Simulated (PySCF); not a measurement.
## Two runs on C$_{4}$H$_{7}$BO

System: C$_{4}$H$_{7}$BO.
Method of run A: GIAO PBE0/6-31G* NMR shielding, non-relativistic, gas phase (PySCF 2.14.0).

The geometry comes from this level: PBE0-D3(BJ)/def2-SVP. Text and figures count atoms from 1; the logs count them from 0 in places.

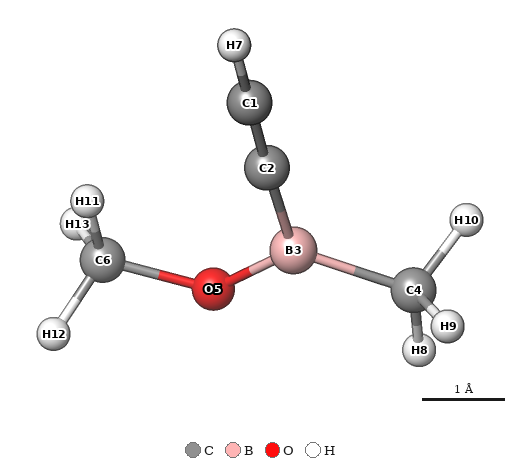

Fig. 1: The input geometry (ball-and-stick view, seen at a tilt; atoms are numbered from 1 in the order of the input). Bond lengths as drawn: B–C 1.55 to 1.57 Å, B–O 1.35 Å, C–C 1.22 Å, C–H 1.08 to 1.10 Å and C–O 1.40 Å.

The input, run A:
```
{"job": {"kind": "nmr", "xc": "PBE0", "basis": "6-31G*", "pop": true}, "charge": 0, "multiplicity": 1}
C      0.335628     2.440094     0.273289
C     -0.089855     1.311872     0.102228
B     -0.679495    -0.104068    -0.114873
C     -2.229734    -0.315405    -0.228474
O      0.131687    -1.180753    -0.204203
C      1.532419    -1.147457    -0.106237
H      0.709569     3.437059     0.424040
H     -2.494125    -1.367465    -0.405415
H     -2.648416     0.304033    -1.038669
H     -2.724975     0.026112     0.696343
H      1.911567    -0.124609     0.046916
H      1.968654    -1.560036    -1.028853
H      1.850015    -1.779821     0.737050
```

The first line tells a small driver script what to run in PySCF; the rest is the geometry in Å.

Launched with:
```bash
OMP_NUM_THREADS=1 python <driver script> task.json out
```

Hardware: 1 CPU thread, shared host.

Output (run A):
```
coarse grid: 10856 points
cycle   1  E = -256.3428925265  dE =  5.761e-01  |g| = 6.304e-01  |ddm| = 3.375e+00
cycle   2  E = -256.2571964143  dE =  8.570e-02  |g| = 9.101e-01  |ddm| = 1.284e+00
cycle   3  E = -256.4251117651  dE = -1.679e-01  |g| = 1.723e-01  |ddm| = 8.354e-01
cycle   4  E = -256.4317535950  dE = -6.642e-03  |g| = 5.400e-02  |ddm| = 1.712e-01
cycle   5  E = -256.4322488459  dE = -4.953e-04  |g| = 3.204e-02  |ddm| = 6.466e-02
cycle   6  E = -256.4325034793  dE = -2.546e-04  |g| = 3.773e-03  |ddm| = 2.571e-02
cycle   7  E = -256.4325068679  dE = -3.389e-06  |g| = 7.976e-04  |ddm| = 3.852e-03
final grid: 104856 points
cycle   8  E = -256.3820359405  dE = -1.893e-05  |g| = 8.891e-03  |ddm| = 2.372e-02
cycle   9  E = -256.3820228443  dE =  1.310e-05  |g| = 1.234e-02  |ddm| = 1.493e-02
cycle  10  E = -256.3820536583  dE = -3.081e-05  |g| = 1.670e-03  |ddm| = 8.910e-03
cycle  11  E = -256.3820542603  dE = -6.020e-07  |g| = 1.612e-04  |ddm| = 1.421e-03
cycle  12  E = -256.3820542638  dE = -3.576e-09  |g| = 1.106e-04  |ddm| = 2.328e-04
cycle  13  E = -256.3820542665  dE = -2.624e-09  |g| = 4.816e-05  |ddm| = 1.170e-04
cycle  14  E = -256.3820542671  dE = -6.067e-10  |g| = 5.934e-06  |ddm| = 4.269e-05
converged SCF energy = -256.3820542671

GIAO shielding tensors (ppm)
atom      isotropic    diamagn.    paramagn.     s11        s22        s33       span
  0 C      100.980     273.776    -172.795     40.461     42.783    219.697    179.237
  1 C      115.343     254.924    -139.580     25.799     28.000    292.231    266.431
  2 B       76.090     198.887    -122.797     44.557     80.461    103.252     58.695
  3 C      186.426     251.380     -64.954    171.313    187.124    200.842     29.529
  4 O      177.830     387.997    -210.167     -9.001    181.092    361.399    370.400
  5 C      139.482     245.844    -106.362    114.361    116.022    188.063     73.702
  6 H       29.273      30.307      -1.034     25.373     25.880     36.567     11.194
  7 H       31.557      29.609       1.948     27.592     30.084     36.995      9.403
  8 H       31.416      29.163       2.253     28.035     29.891     36.322      8.287
  9 H       31.453      29.273       2.180     28.160     29.817     36.382      8.222
 10 H       27.450      29.604      -2.154     23.349     28.507     30.494      7.144
 11 H       28.252      28.729      -0.476     24.725     26.430     33.601      8.876
 12 H       28.257      28.811      -0.554     24.725     26.428     33.617      8.891
```

For run B the input was changed thus:
```diff
-"basis": "6-31G*"
+"basis": "def2-SVP"
```

Predict how the results change.

The total energy of run B is 112.4 kcal/mol higher, which measures the change of settings and not a stability. The HOMO goes from −7.71 to −7.97 eV. The LUMO goes from −0.45 to −0.70 eV. Of all shieldings, the largest change is that of C1, by −4.5 ppm. The number of SCF iterations is the same. The basis functions go from 98 to 119.

Output (run B):
```
coarse grid: 10856 points
cycle   1  E = -256.0772926497  dE =  5.279e-01  |g| = 6.029e-01  |ddm| = 3.759e+00
cycle   2  E = -255.9889684718  dE =  8.832e-02  |g| = 8.963e-01  |ddm| = 1.445e+00
cycle   3  E = -256.1521920994  dE = -1.632e-01  |g| = 1.621e-01  |ddm| = 9.367e-01
cycle   4  E = -256.1579967700  dE = -5.805e-03  |g| = 5.467e-02  |ddm| = 1.636e-01
cycle   5  E = -256.1585143448  dE = -5.176e-04  |g| = 3.200e-02  |ddm| = 6.007e-02
cycle   6  E = -256.1587691587  dE = -2.548e-04  |g| = 3.604e-03  |ddm| = 2.692e-02
cycle   7  E = -256.1587721432  dE = -2.984e-06  |g| = 8.690e-04  |ddm| = 4.020e-03
final grid: 104856 points
cycle   8  E = -256.2029913001  dE = -2.141e-05  |g| = 9.158e-03  |ddm| = 2.535e-02
cycle   9  E = -256.2029741223  dE =  1.718e-05  |g| = 1.330e-02  |ddm| = 1.689e-02
cycle  10  E = -256.2030092943  dE = -3.517e-05  |g| = 1.615e-03  |ddm| = 1.048e-02
cycle  11  E = -256.2030098731  dE = -5.788e-07  |g| = 1.808e-04  |ddm| = 1.586e-03
cycle  12  E = -256.2030098750  dE = -1.865e-09  |g| = 1.603e-04  |ddm| = 2.670e-04
cycle  13  E = -256.2030098815  dE = -6.453e-09  |g| = 3.645e-05  |ddm| = 1.423e-04
cycle  14  E = -256.2030098818  dE = -3.567e-10  |g| = 5.191e-06  |ddm| = 3.761e-05
converged SCF energy = -256.2030098818

GIAO shielding tensors (ppm)
atom      isotropic    diamagn.    paramagn.     s11        s22        s33       span
  0 C       96.458     260.445    -163.987     34.344     38.314    216.718    182.374
  1 C      111.195     257.766    -146.570     17.960     23.578    292.047    274.086
  2 B       71.801     203.590    -131.789     37.189     76.668    101.545     64.357
  3 C      185.835     245.626     -59.792    168.853    186.817    201.834     32.981
  4 O      173.945     386.926    -212.981    -16.885    173.217    365.501    382.387
  5 C      139.361     243.399    -104.037    113.246    115.497    189.342     76.096
  6 H       28.682      33.073      -4.391     24.586     25.046     36.415     11.830
  7 H       30.883      29.103       1.780     26.831     29.136     36.681      9.850
  8 H       30.846      28.575       2.271     27.377     29.127     36.036      8.659
  9 H       30.883      28.704       2.180     27.489     29.052     36.109      8.620
 10 H       26.891      30.547      -3.656     22.772     28.101     29.799      7.026
 11 H       27.742      28.274      -0.531     24.208     25.744     33.275      9.067
 12 H       27.748      28.436      -0.689     24.210     25.744     33.290      9.081
```

The two runs side by side:

| quantity | run A | run B |
| --- | --- | --- |
| outcome | converged | converged |
| total energy (hartree) | −256.382054 | −256.203010 |
| HOMO (eV) | −7.71 | −7.97 |
| LUMO (eV) | −0.45 | −0.70 |
| dipole moment (D) | 1.40 | 1.41 |
| shielding of C1 (ppm) | 101.0 | 96.5 |
| shielding of C2 (ppm) | 115.3 | 111.2 |
| shielding of B3 (ppm) | 76.1 | 71.8 |
| shielding of C4 (ppm) | 186.4 | 185.8 |
| shielding of O5 (ppm) | 177.8 | 173.9 |
| shielding of H7 (ppm) | 29.3 | 28.7 |
| shielding of H8 (ppm) | 31.6 | 30.9 |
| SCF iterations | 14 | 14 |
| basis functions | 98 | 119 |
| wall time (shared host) | 9.8 s | 10 s |

Hardware for the timed runs behind this: one thread of Arm Neoverse V1. The machines were shared with other jobs.
